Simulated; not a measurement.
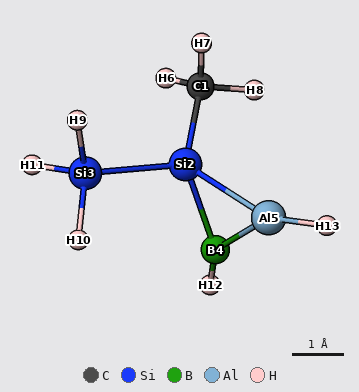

This is the input geometry for a relaxation of CH8AlBSi2 (coarse preliminary run). A ball-and-stick model, seen at a tilt.

The start comes from a force field.

Computed with RKS PBE-D4/def2-SVP.

The input:
```yaml
crystal:
  periodic: [false, false, false]
  atoms:
    - {symbol: C, position_ang: [-1.857100, -0.147100, 0.243800]}
    - {symbol: Si, position_ang: [-0.082100, 0.132800, -0.064300]}
    - {symbol: Si, position_ang: [1.277400, -1.307100, 0.905200]}
    - {symbol: B, position_ang: [0.458800, 0.567000, -1.937600]}
    - {symbol: Al, position_ang: [0.643100, 2.130400, -0.453900]}
    - {symbol: H, position_ang: [-2.199800, -1.107300, -0.088300]}
    - {symbol: H, position_ang: [-2.095900, 0.027100, 1.316200]}
    - {symbol: H, position_ang: [-2.440200, 0.664400, -0.358200]}
    - {symbol: H, position_ang: [1.183900, -1.175400, 2.421000]}
    - {symbol: H, position_ang: [2.693800, -1.000000, 0.543800]}
    - {symbol: H, position_ang: [0.956900, -2.675000, 0.520600]}
    - {symbol: H, position_ang: [0.486900, 0.216400, -3.042600]}
    - {symbol: H, position_ang: [0.994900, 3.639000, 0.009100]}
basis:
  gaussian: {orbitals: def2-SVP}
hamiltonian: {xc: pbe, dispersion: d4}
relax: {f_tol: 0.03, max_steps: 200}
```

Run as
```bash
dft run in.yaml --threads 4 --pin off --events-out ev --progress --plain --max-ram 10444MiB
```

Predict the outcome.

The largest move after the best rigid fit is that of H13, 2.12 Å. Largest moves by element: H 2.12 Å, Al 1.33 Å, Si 0.60 Å, C 0.57 Å, B 0.25 Å. Some distances before and after: Al5–H10 3.873 → 1.917 Å, Si3–Al5 3.750 → 2.832 Å, Si2–Al5 2.161 → 2.706 Å, B4–Al5 2.163 → 2.025 Å. Bond angles that change, for instance: Si3–Si2–Al5 118.4° → 68.0°, C1–Si2–Al5 119.9° → 158.4°, Si2–B4–Al5 62.4° → 87.5°. Over 18 accepted moves (19 points after the start) the energy falls by 2.179 eV. Largest force component: 2.8 eV/Å at the start, 0.025 eV/Å at the end. The line search rejected the trial step at point 13 of the run, counted from 0.

History of the run:

```json
{"step": "0", "E − E(0), eV": "0.0000", "largest force component, eV/Å": "2.8077", "note": ""}
{"step": "1", "E − E(0), eV": "-0.7762", "largest force component, eV/Å": "0.9012", "note": ""}
{"step": "2", "E − E(0), eV": "-1.0600", "largest force component, eV/Å": "0.6946", "note": ""}
{"step": "3", "E − E(0), eV": "-1.2452", "largest force component, eV/Å": "0.7485", "note": ""}
{"step": "4", "E − E(0), eV": "-1.3967", "largest force component, eV/Å": "0.4652", "note": ""}
{"step": "5", "E − E(0), eV": "-1.4977", "largest force component, eV/Å": "0.2133", "note": ""}
{"step": "6", "E − E(0), eV": "-1.5791", "largest force component, eV/Å": "0.2472", "note": ""}
{"step": "7", "E − E(0), eV": "-1.6698", "largest force component, eV/Å": "0.2585", "note": ""}
{"step": "8", "E − E(0), eV": "-1.7536", "largest force component, eV/Å": "0.2547", "note": ""}
{"step": "9", "E − E(0), eV": "-1.8483", "largest force component, eV/Å": "0.2357", "note": ""}
{"step": "10", "E − E(0), eV": "-1.9588", "largest force component, eV/Å": "0.2875", "note": ""}
{"step": "11", "E − E(0), eV": "-2.0810", "largest force component, eV/Å": "0.4130", "note": ""}
{"step": "12", "E − E(0), eV": "-2.1439", "largest force component, eV/Å": "0.4014", "note": ""}
{"step": "13", "E − E(0), eV": "-2.1224", "largest force component, eV/Å": "0.4740", "note": "rejected"}
{"step": "14", "E − E(0), eV": "-2.1676", "largest force component, eV/Å": "0.0977", "note": ""}
{"step": "15", "E − E(0), eV": "-2.1724", "largest force component, eV/Å": "0.1272", "note": ""}
{"step": "16", "E − E(0), eV": "-2.1768", "largest force component, eV/Å": "0.0460", "note": ""}
{"step": "17", "E − E(0), eV": "-2.1778", "largest force component, eV/Å": "0.0432", "note": ""}
{"step": "18", "E − E(0), eV": "-2.1788", "largest force component, eV/Å": "0.0328", "note": ""}
{"step": "19", "E − E(0), eV": "-2.1791", "largest force component, eV/Å": "0.0249", "note": ""}
```

The structure at the end:

```xyz
13

C    -2.3079   -0.4814    0.1432
Si   -0.5433   -0.0382   -0.4022
Si    1.1326   -0.8471    0.9990
B     0.3034    0.7585   -1.8887
Al    1.7385    1.4016   -0.6131
H    -2.4958   -1.5677    0.0163
H    -2.4729   -0.2209    1.2082
H    -3.0369    0.0763   -0.4782
H     1.0310   -0.6772    2.4941
H     2.3580    0.0500    0.5974
H     1.7295   -2.2046    0.7261
H    -0.1491    1.2786   -2.8863
H     2.7336    2.4373    0.0991
```

After the run, drawn alike:

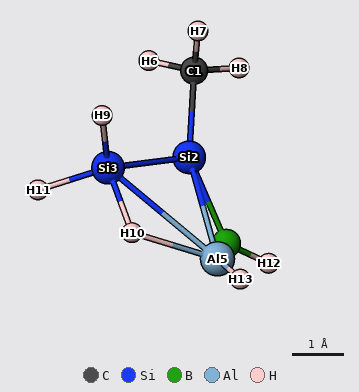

Run time: a run of the calculation behind this (13 atoms in its input) took 35 s of wall time on 4 threads of Arm Neoverse V1. The host was shared, so the time is rough. The program was a development build.
